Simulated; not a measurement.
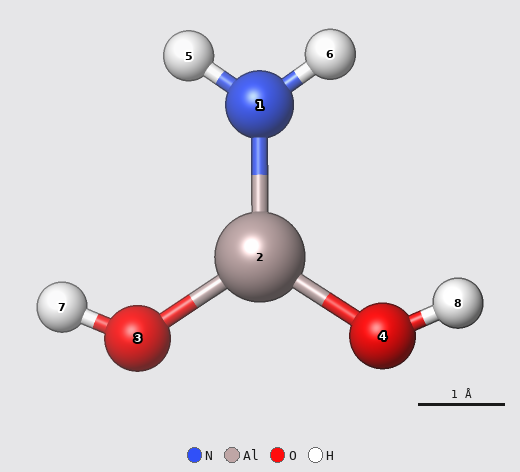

*The input geometry (ball-and-stick view, seen on its broad side; atoms are numbered from 1 in the order of the input). Sticks mark near contacts.*

# Nudged elastic band, with input and output: AlNH$_{4}$O$_{2}$

The run: nudged elastic band of AlNH$_{4}$O$_{2}$. Method and program: RKS PBE-D4/def2-SVPD.

It belongs to a series of runs on one base structure; here: band between the two ends. Figures and captions count atoms from 1; the log counts them from 0 in places.

The program's output:
```
Engine: dft, aarch64-unknown-linux-gnu
Functional definition: PBE
  parameter kappa = 0.804
  parameter beta = 0.06672455060314922
  exchange = pbe_x(kappa = kappa, mu = beta*pi^2/3)
  correlation = pbe_c(beta = beta)
1030 factors; their error is unknown
mean field evaluation 1: about -12213.1562 eV, gradient 1.1e2 eV
mean field evaluation 2: about -12104.5550 eV, gradient 2.3e2 eV
mean field evaluation 4: about -12232.6276 eV, gradient 3.2e1 eV
mean field evaluation 8: about -12234.6835 eV, gradient 1.4e-1 eV
mean field evaluation 16: about -12234.6266 eV, gradient 2.5e-4 eV
mean field -12234.62656347 eV, -449.6142332800 hartree, gradient 3.2e-5 eV, S^2 0.000000; 0 other end points of the search recorded, 0 dependent functions left out
the calculation of the forces begins
reference -12234.62661058 eV, -449.6142350109 hartree; 20, 20 occupied and 102, 102 virtual orbitals, 1030 factors
1030 factors; their error is unknown
mean field evaluation 32: about -12234.6860 eV, gradient 4.7e-4 eV
mean field -12234.68598393 eV, -449.6164169413 hartree, gradient 5.5e-5 eV, S^2 0.000000; 0 other end points of the search recorded, 0 dependent functions left out
[... from here on the field's lines of each further geometry are left out, up to the last ...]
NEB iter   1: max|band force component| = 6.642e1 eV/Å  barrier→ = 14.4079 eV  barrier← = 14.4673 eV  Δτ_max = 0.2000 Å  (247 SCF iters)
NEB iter   2: max|band force component| = 1.265e1 eV/Å  barrier→ = 3.0263 eV  barrier← = 3.0857 eV  Δτ_max = 0.1975 Å  (245 SCF iters)
NEB iter   3: max|band force component| = 7.484e0 eV/Å  barrier→ = 1.5314 eV  barrier← = 1.5908 eV  Δτ_max = 0.1947 Å  (231 SCF iters)
NEB iter   4: max|band force component| = 2.526e0 eV/Å  barrier→ = 0.9875 eV  barrier← = 1.0469 eV  Δτ_max = 0.1981 Å  (247 SCF iters)
NEB iter   5: max|band force component| = 1.360e0 eV/Å  barrier→ = 0.6551 eV  barrier← = 0.7145 eV  Δτ_max = 0.2000 Å  (246 SCF iters)
NEB iter   6: max|band force component| = 3.389e0 eV/Å  barrier→ = 0.9267 eV  barrier← = 0.9861 eV  Δτ_max = 0.0996 Å  (223 SCF iters)
NEB iter   7: max|band force component| = 1.559e0 eV/Å  barrier→ = 0.3847 eV  barrier← = 0.4441 eV  Δτ_max = 0.1888 Å  (222 SCF iters)
NEB iter   8: max|band force component| = 1.543e0 eV/Å  barrier→ = 0.3784 eV  barrier← = 0.4378 eV  Δτ_max = 0.1993 Å  (229 SCF iters)
NEB iter   9: max|band force component| = 5.332e-1 eV/Å  barrier→ = 0.3710 eV  barrier← = 0.4304 eV  Δτ_max = 0.2000 Å  (216 SCF iters)
NEB iter  10: max|band force component| = 5.598e-1 eV/Å  barrier→ = 0.2774 eV  barrier← = 0.3368 eV  Δτ_max = 0.0987 Å  (218 SCF iters)
NEB iter  11: max|band force component| = 2.893e-1 eV/Å  barrier→ = 0.2378 eV  barrier← = 0.2972 eV  CI = image 3  Δτ_max = 0.0995 Å  (211 SCF iters)
NEB iter  12: max|band force component| = 3.917e-1 eV/Å  barrier→ = 0.2390 eV  barrier← = 0.2984 eV  CI = image 3  Δτ_max = 0.0478 Å  (215 SCF iters)
NEB iter  13: max|band force component| = 3.493e-1 eV/Å  barrier→ = 0.2389 eV  barrier← = 0.2983 eV  CI = image 3  Δτ_max = 0.0501 Å  (206 SCF iters)
NEB iter  14: max|band force component| = 2.558e-1 eV/Å  barrier→ = 0.2388 eV  barrier← = 0.2982 eV  CI = image 3  Δτ_max = 0.1011 Å  (206 SCF iters)
NEB iter  15: max|band force component| = 3.210e-1 eV/Å  barrier→ = 0.2387 eV  barrier← = 0.2981 eV  CI = image 3  Δτ_max = 0.1000 Å  (199 SCF iters)
NEB iter  16: max|band force component| = 2.141e-1 eV/Å  barrier→ = 0.2387 eV  barrier← = 0.2981 eV  CI = image 3  Δτ_max = 0.1004 Å  (194 SCF iters)
NEB iter  17: max|band force component| = 1.806e-1 eV/Å  barrier→ = 0.2387 eV  barrier← = 0.2981 eV  CI = image 3  Δτ_max = 0.0999 Å  (200 SCF iters)
NEB iter  18: max|band force component| = 1.030e-1 eV/Å  barrier→ = 0.2387 eV  barrier← = 0.2981 eV  CI = image 3  Δτ_max = 0.1001 Å  (178 SCF iters)
NEB iter  19: max|band force component| = 8.450e-2 eV/Å  barrier→ = 0.2387 eV  barrier← = 0.2981 eV  CI = image 3  Δτ_max = 0.0572 Å  (178 SCF iters)
NEB iter  20: max|band force component| = 5.591e-2 eV/Å  barrier→ = 0.2387 eV  barrier← = 0.2981 eV  CI = image 3  Δτ_max = 0.0213 Å  (175 SCF iters)
the calculation of the forces begins
reference -12234.58245484 eV, -449.6126123174 hartree; 20, 20 occupied and 102, 102 virtual orbitals, 1030 factors
1030 factors; their error is unknown
mean field evaluation 1280: about -12234.3889 eV, gradient 1.3e-3 eV
mean field -12234.38885420 eV, -449.6054976251 hartree, gradient 1.1e-5 eV, S^2 0.000000; 1 other end points of the search recorded, 0 dependent functions left out
the calculation of the forces begins
reference -12234.38890319 eV, -449.6054994257 hartree; 20, 20 occupied and 102, 102 virtual orbitals, 1030 factors
NEB iter  21: max|band force component| = 2.755e-2 eV/Å  barrier→ = 0.2387 eV  barrier← = 0.2981 eV  CI = image 3  Δτ_max = 0.0000 Å  (374 SCF iters)
```

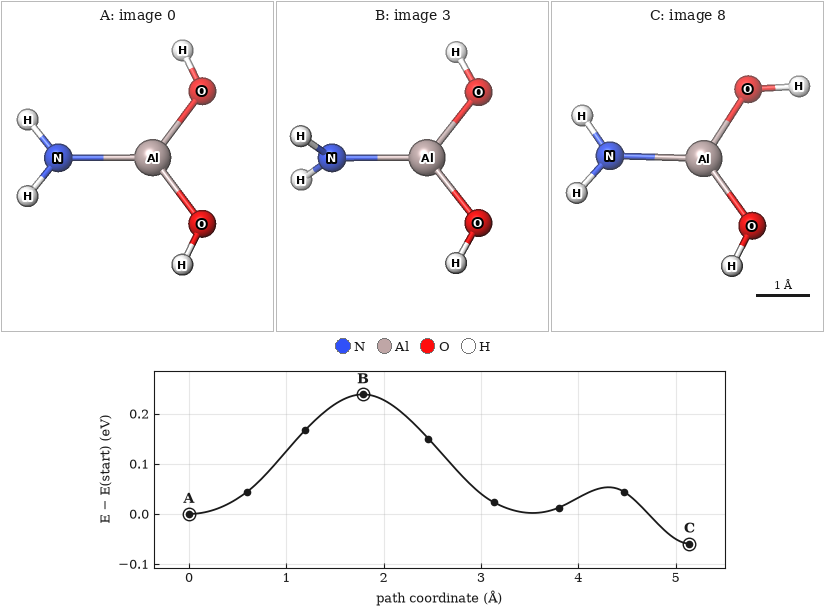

*Images of the last band (counted from 0; ball-and-stick, seen at a tilt) above the energy along the path; the line is a cubic interpolation that uses the forces.*

The highest image is number 3, 0.239 eV above the start and 0.298 eV above the end (the climbing image); the end lies 0.059 eV below the start. The path is 5.14 Å long. The band converged in 21 iterations.

```
Total energy: -12234.50690701 eV, -449.6098359861 hartree
Atom 0 at    -0.494292     1.234643     0.222613 Å, force    -0.000242     0.000341    -0.000483 eV/Å
Atom 1 at     0.174778    -0.408013    -0.081106 Å, force     0.000603    -0.000740     0.000195 eV/Å
Atom 2 at     1.823284    -0.730019    -0.488350 Å, force    -0.000698     0.000899     0.000243 eV/Å
Atom 3 at    -0.747913    -1.867277    -0.003107 Å, force     0.000062    -0.000089    -0.000233 eV/Å
Atom 4 at    -0.898396     1.844786    -0.487035 Å, force    -0.000044    -0.000072     0.000140 eV/Å
Atom 5 at    -0.527107     1.697030     1.130510 Å, force     0.000071     0.000035     0.000221 eV/Å
Atom 6 at     2.452126     0.002339    -0.565446 Å, force     0.000289    -0.000511    -0.000150 eV/Å
Atom 7 at    -1.690381    -1.830589     0.216221 Å, force    -0.000042     0.000137     0.000067 eV/Å
Dipole moment:    -0.255598     0.626756     0.115867 e Å
this run last wrote the band of iteration 21 to [file]
```

The last band as extended XYZ (Å, eV, eV/Å):
```
8
Properties=species:S:1:pos:R:3:forces:R:3 image=0 energy=-12234.74552
N    -0.4671    1.2334    0.2098   -0.0004   0.0029   0.0007
Al    0.1671   -0.4115   -0.0784    0.0023  -0.0031   0.0009
O     1.7678   -0.7170   -0.6431   -0.0014  -0.0003   0.0008
O    -0.7649   -1.8389    0.1831    0.0007   0.0008  -0.0008
H     0.0584    2.0945    0.0645   -0.0002   0.0000  -0.0002
H    -1.4061    1.4464    0.5441   -0.0004  -0.0005  -0.0004
H     2.4155   -0.0255   -0.8338    0.0001   0.0003  -0.0010
H    -1.6786   -1.8384    0.4980   -0.0007  -0.0002  -0.0001
8
Properties=species:S:1:pos:R:3:forces:R:3 image=1 energy=-12234.70147
N    -0.4701    1.2339    0.2051    0.0007  -0.0016  -0.0004
Al    0.1690   -0.4131   -0.0763    0.0000   0.0001   0.0000
O     1.7577   -0.7167   -0.6789   -0.0066   0.0070  -0.0223
O    -0.7465   -1.8439    0.2299    0.0029   0.0026   0.0240
H    -0.1566    2.0737   -0.2794    0.0903   0.0226   0.0552
H    -1.2015    1.4712    0.8736   -0.0884  -0.0277  -0.0560
H     2.4439   -0.0352   -0.6974   -0.0013   0.0017  -0.0236
H    -1.7038   -1.8270    0.3678    0.0025  -0.0047   0.0231
8
Properties=species:S:1:pos:R:3:forces:R:3 image=2 energy=-12234.57849
N    -0.4804    1.2386    0.1991    0.0006  -0.0020  -0.0001
Al    0.1714   -0.4121   -0.0739    0.0001  -0.0005  -0.0002
O     1.7827   -0.7351   -0.6070   -0.0115   0.0074  -0.0450
O    -0.7405   -1.8597    0.1662    0.0085   0.0002   0.0463
H    -0.5130    1.9806   -0.4985    0.1329   0.0494   0.0076
H    -0.8747    1.5773    1.0755   -0.1317  -0.0524  -0.0082
H     2.4426   -0.0273   -0.6335   -0.0025   0.0011  -0.0208
H    -1.6960   -1.8194    0.3164    0.0035  -0.0032   0.0204
8
Properties=species:S:1:pos:R:3:forces:R:3 image=3 energy=-12234.50686
N    -0.4943    1.2346    0.2226   -0.0002   0.0003  -0.0005
Al    0.1748   -0.4080   -0.0811    0.0006  -0.0007   0.0002
O     1.8233   -0.7300   -0.4884   -0.0007   0.0009   0.0002
O    -0.7479   -1.8673   -0.0031    0.0001  -0.0001  -0.0002
H    -0.8984    1.8448   -0.4870    0.0000  -0.0001   0.0001
H    -0.5271    1.6970    1.1305    0.0001   0.0000   0.0002
H     2.4521    0.0023   -0.5654    0.0003  -0.0005  -0.0001
H    -1.6904   -1.8306    0.2162    0.0000   0.0001   0.0001
8
Properties=species:S:1:pos:R:3:forces:R:3 image=4 energy=-12234.59496
N    -0.4912    1.2290    0.2218    0.0030   0.0006   0.0072
Al    0.1754   -0.4099   -0.0792    0.0007   0.0018  -0.0146
O     1.8543   -0.7311   -0.3291    0.0079   0.0011   0.0508
O    -0.7898   -1.8401   -0.1590   -0.0112   0.0041  -0.0429
H    -1.2495    1.6618   -0.3032   -0.1214  -0.0652   0.0609
H    -0.1700    1.8691    0.9465    0.1215   0.0601  -0.0630
H     2.4782   -0.0059   -0.4782    0.0068  -0.0041   0.0223
H    -1.7152   -1.8299    0.1248   -0.0074   0.0017  -0.0207
8
Properties=species:S:1:pos:R:3:forces:R:3 image=5 energy=-12234.72207
N    -0.4875    1.2255    0.2060    0.0111  -0.0252  -0.0068
Al    0.1743   -0.4116   -0.0780   -0.0043   0.0031   0.0083
O     1.8577   -0.7184   -0.3024   -0.0044   0.0065   0.0117
O    -0.8123   -1.8267   -0.1463   -0.0114   0.0221  -0.0098
H    -1.4625    1.4932    0.0801   -0.0341  -0.0253   0.0658
H     0.0579    2.0281    0.5165    0.0326   0.0297  -0.0652
H     2.5019   -0.0164   -0.4678    0.0097  -0.0027   0.0174
H    -1.7374   -1.8308    0.1362    0.0008  -0.0082  -0.0214
8
Properties=species:S:1:pos:R:3:forces:R:3 image=6 energy=-12234.73286
N    -0.5016    1.2369    0.2198    0.0072  -0.0260   0.0047
Al    0.1770   -0.3861   -0.0972   -0.0006   0.0165  -0.0214
O     1.8117   -0.6837   -0.5473    0.0030  -0.0581   0.0370
O    -0.7787   -1.8200   -0.0157   -0.0116  -0.0056   0.0098
H    -1.4507    1.4087    0.5508    0.0123   0.0031  -0.0174
H    -0.0106    2.1194    0.0832    0.0192  -0.0061   0.0183
H     2.5751   -0.1113   -0.4045   -0.0154   0.0777  -0.0277
H    -1.7300   -1.8209    0.1551   -0.0141  -0.0016  -0.0033
8
Properties=species:S:1:pos:R:3:forces:R:3 image=7 energy=-12234.70147
N    -0.5605    1.2596    0.2445   -0.0018   0.0088  -0.0033
Al    0.1690   -0.3214   -0.1330   -0.0151   0.0024  -0.0149
O     1.7486   -0.3128   -0.8053    0.0133   0.0935  -0.0161
O    -0.6897   -1.8115    0.0580    0.0132   0.0202   0.0100
H    -1.4959    1.4267    0.6098   -0.0195  -0.0004  -0.0104
H    -0.0661    2.1395    0.0990   -0.0133   0.0032   0.0136
H     2.6040   -0.5921   -0.4623   -0.0045  -0.1142   0.0107
H    -1.6173   -1.8450    0.3337    0.0278  -0.0136   0.0105
8
Properties=species:S:1:pos:R:3:forces:R:3 image=8 energy=-12234.80491
N    -0.5858    1.3267    0.2548    0.0000   0.0012   0.0001
Al    0.2004   -0.2336   -0.0848   -0.0013  -0.0034  -0.0024
O     1.8328   -0.1799   -0.6403   -0.0070   0.0019   0.0053
O    -0.5653   -1.7728    0.1033    0.0005   0.0015   0.0064
H    -1.5435    1.4564    0.5749    0.0003  -0.0011   0.0026
H    -0.1177    2.2256    0.1458    0.0003   0.0090  -0.0018
H     2.3380   -0.9805   -0.8393    0.0072  -0.0054  -0.0046
H    -1.4669   -1.8991    0.4298    0.0000  -0.0037  -0.0055
```

The run was set up as follows.

Input file:
```yaml
crystal:
  periodic: [false, false, false]
  atoms:
    - { symbol: "N", position_ang: [-0.467126, 1.233373, 0.209822] }
    - { symbol: Al, position_ang: [0.167069, -0.4115, -0.078423] }
    - { symbol: O, position_ang: [1.767807, -0.717039, -0.643093] }
    - { symbol: O, position_ang: [-0.76488, -1.838924, 0.183109] }
    - { symbol: H, position_ang: [0.058442, 2.094481, 0.064517] }
    - { symbol: H, position_ang: [-1.406093, 1.446405, 0.544142] }
    - { symbol: H, position_ang: [2.41552, -0.025501, -0.833768] }
    - { symbol: H, position_ang: [-1.678639, -1.838395, 0.497993] }
basis:
  gaussian: { orbitals: def2-SVPD }
hamiltonian:
  xc: pbe
  dispersion: d4
neb:
  order_check: false
  images: 7
  f_tol: 0.05
  max_iterations: 60
  final_atoms:
    - { symbol: "N", position_ang: [-0.58575431, 1.32671609, 0.25478839] }
    - { symbol: Al, position_ang: [0.20042617, -0.23355533, -0.08479873] }
    - { symbol: O, position_ang: [1.83283752, -0.1798858, -0.64027645] }
    - { symbol: O, position_ang: [-0.56530585, -1.77277844, 0.10333037] }
    - { symbol: H, position_ang: [-1.54349591, 1.45644131, 0.57489782] }
    - { symbol: H, position_ang: [-0.11769245, 2.22555615, 0.14581903] }
    - { symbol: H, position_ang: [2.33795, -0.98050902, -0.83925277] }
    - { symbol: H, position_ang: [-1.46686517, -1.89908495, 0.42979134] }
  initial_path:
    images:
      - { positions_ang: [[-0.467126, 1.233373, 0.209822], [0.167069, -0.4115, -0.078423], [1.767807, -0.717039, -0.643093], [-0.76488, -1.838924, 0.183109], [0.058442, 2.094481, 0.064517], [-1.406093, 1.446405, 0.544142], [2.41552, -0.025501, -0.833768], [-1.678639, -1.838395, 0.497993]] }
      - { positions_ang: [[-0.40337156, 1.34327935, 0.25273944], [0.16541534, -0.31543385, -0.12860344], [1.78498666, -0.63842715, -0.69452435], [-0.83814038, -1.70716339, 0.05169022], [-0.28581892, 1.79107227, -0.158373], [-1.21356299, 1.48806493, 0.74333399], [2.40053512, -0.2018491, -0.62982645], [-1.51794327, -1.81664308, 0.50786259]] }
      - { positions_ang: [[-0.33961713, 1.4531857, 0.29565689], [0.16376169, -0.21936769, -0.17878388], [1.80216632, -0.55981529, -0.7459557], [-0.91140075, -1.57540277, -0.07972857], [-0.63007985, 1.48766355, -0.38126301], [-1.02103298, 1.52972486, 0.94252598], [2.38555024, -0.37819719, -0.4258849], [-1.35724754, -1.79489116, 0.51773219]] }
      - { positions_ang: [[-0.27586269, 1.56309205, 0.33857433], [0.16210803, -0.12330154, -0.22896432], [1.81934599, -0.48120344, -0.79738705], [-0.98466113, -1.44364216, -0.21114735], [-0.97434077, 1.18425482, -0.60415301], [-0.82850298, 1.57138479, 1.14171797], [2.37056536, -0.55454529, -0.22194335], [-1.19655181, -1.77313923, 0.52760178]] }
      - { positions_ang: [[-0.21210825, 1.6729984, 0.38149178], [0.16045437, -0.02723538, -0.27914476], [1.83652565, -0.40259159, -0.8488184], [-1.0579215, -1.31188154, -0.34256614], [-1.31860169, 0.88084609, -0.82704301], [-0.63597297, 1.61304472, 1.34090996], [2.35558048, -0.73089338, -0.0180018], [-1.03585608, -1.75138731, 0.53747137]] }
      - { positions_ang: [[-0.30551977, 1.58642782, 0.34981593], [0.17044732, -0.07881537, -0.23055825], [1.83560362, -0.34691514, -0.79668291], [-0.93476759, -1.42710577, -0.23109201], [-1.37482525, 1.02474489, -0.47655781], [-0.50640284, 1.76617257, 1.04213723], [2.35117286, -0.79329729, -0.22331454], [-1.14360835, -1.78831172, 0.51055136]] }
      - { positions_ang: [[-0.39893128, 1.49985724, 0.31814009], [0.18044027, -0.13039535, -0.18197174], [1.83468158, -0.29123869, -0.74454743], [-0.81161368, -1.54232999, -0.11961788], [-1.4310488, 1.1686437, -0.1260726], [-0.37683271, 1.91930043, 0.7433645], [2.34676524, -0.8557012, -0.42862728], [-1.25136063, -1.82523613, 0.48363136]] }
      - { positions_ang: [[-0.49234279, 1.41328666, 0.28646424], [0.19043322, -0.18197534, -0.13338524], [1.83375955, -0.23556225, -0.69241194], [-0.68845976, -1.65755422, -0.00814376], [-1.48727236, 1.3125425, 0.22441261], [-0.24726258, 2.07242829, 0.44459177], [2.34235762, -0.91810511, -0.63394003], [-1.3591129, -1.86216054, 0.45671135]] }
      - { positions_ang: [[-0.58575431, 1.32671609, 0.25478839], [0.20042617, -0.23355533, -0.08479873], [1.83283752, -0.1798858, -0.64027645], [-0.56530585, -1.77277844, 0.10333037], [-1.54349591, 1.45644131, 0.57489782], [-0.11769245, 2.22555615, 0.14581903], [2.33795, -0.98050902, -0.83925277], [-1.46686517, -1.89908495, 0.42979134]] }
```

Launched with:
```bash
dft run input.yaml --threads 2 --pin off --max-ram 3072MiB --backend cpu --events-out ev --progress --plain --runs-dir out
```

Results in brief:

- outcome: converged
- highest image above the start: 0.239 eV
- highest image above the end: 0.298 eV
- hardware: 2 threads of Arm Neoverse V1, 24 GiB of memory available, shared host
- wall time: 4.6 min (CPU time 8.9 min)
- peak memory: 0.14 GiB

Remarks:

Whether the highest image is a saddle point, and of what order, was not checked.
